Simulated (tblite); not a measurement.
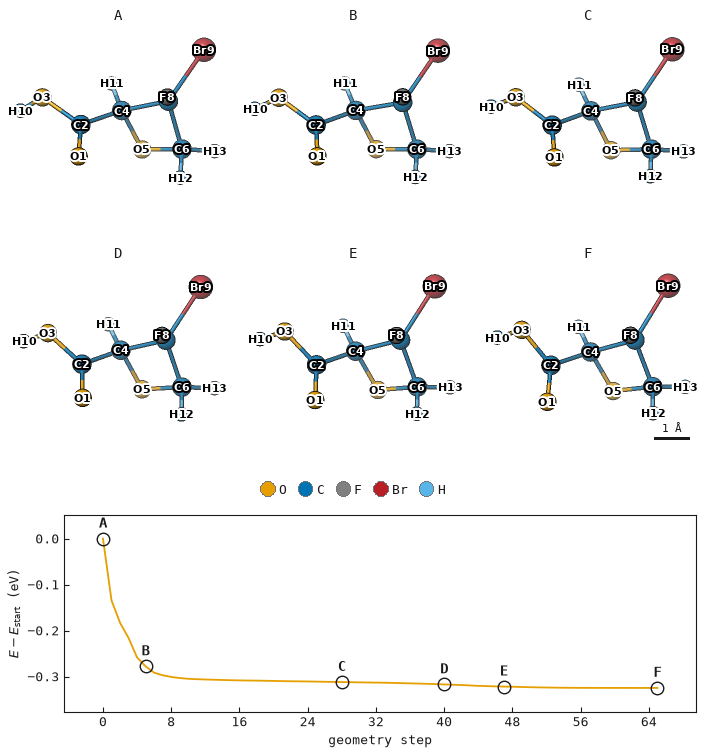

Frames of a relaxation of C4H4BrFO3, marked on the history of the run. Style: ball-and-stick. Shown at a tilt.

All numbers below come from GFN2-xTB geometry optimisation, gas phase in tblite. 

**Describe the path.**

Over 65 geometry steps the energy falls by 0.325 eV. An H atom moves most after the best rigid fit: 0.43 Å. By element the largest moves are H 0.43 Å, O 0.42 Å, Br 0.21 Å, F 0.20 Å, C 0.15 Å. Near-neighbour distances that change, for instance: C–O 1.478 → 1.422 Å, C–O 1.367 → 1.330 Å, C–O 1.459 → 1.428 Å, C–C 1.559 → 1.531 Å. Bond angles that change, for instance: C–O–H 103.3° → 111.1°, O–C–O 117.7° → 124.9°, O–C–H 108.1° → 113.4°. Among other motions, torsion angles change about C–C by about 25°. From step 0 to 5: an O atom moves most (0.12 Å), energy −0.278 eV. From step 5 to 28: an H atom moves most (0.08 Å), energy −0.034 eV. From step 28 to 40: an H atom moves most (0.15 Å), energy −0.005 eV. From step 40 to 47: an O atom moves most (0.13 Å), energy −0.005 eV. From step 47 to 65: an O atom moves most (0.15 Å), energy −0.003 eV.

```tsv
step	E − E(0), eV
0	0.0000
1	-0.1344
2	-0.1830
3	-0.2162
4	-0.2586
5	-0.2779
6	-0.2917
7	-0.2973
8	-0.3009
9	-0.3033
10	-0.3049
13	-0.3070
16	-0.3084
19	-0.3092
22	-0.3103
24	-0.3107
27	-0.3118
30	-0.3127
33	-0.3135
36	-0.3149
39	-0.3165
42	-0.3185
45	-0.3208
48	-0.3222
51	-0.3236
53	-0.3242
56	-0.3246
59	-0.3248
62	-0.3248
65	-0.3248
```

Time and hardware: the GFN2-xTB geometry optimisation behind this (13 atoms in its input) needed 2.1 s on one thread of AMD EPYC, with a peak memory of 0.18 GiB. The host was shared with other jobs.
